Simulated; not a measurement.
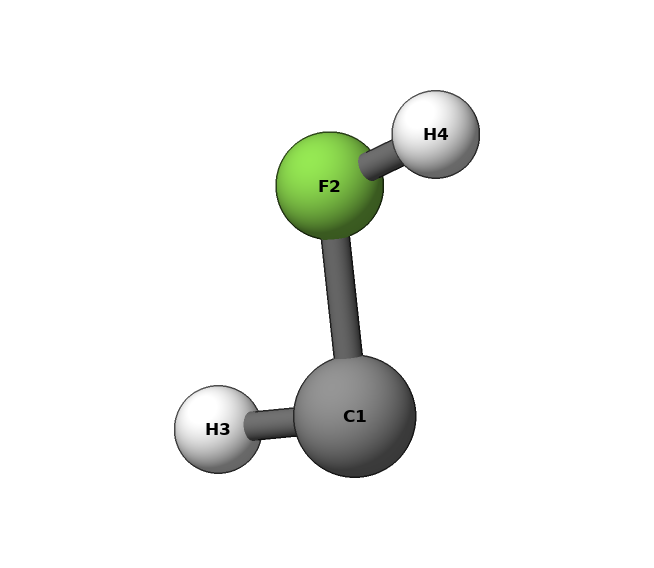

The questions are on Mulliken charges. State: charge +1, singlet. The computed structure is the end point of a PBE-D4/def2-SVP optimisation. No frequency run is at hand to confirm it as a minimum. Properties computed with RKS PBE-D4/def2-SVP.

Which atom carries the highest charge (most positive or least negative)?

Answer. H4 (0.39 e).

And the lowest?

Answer. F2 (0.04 e).

List the Mulliken charges.

```tsv
atom	value (e)
C1	0.37
F2	0.04
H3	0.19
H4	0.39
```

Mulliken values depend strongly on the basis set and can even reverse the polarity of a bond.

Timing: the run behind this (4 atoms in its input) needed 11 s (wall time) on 2 threads of Arm Neoverse V2. The host was shared, so the time is rough. The program was a development build.
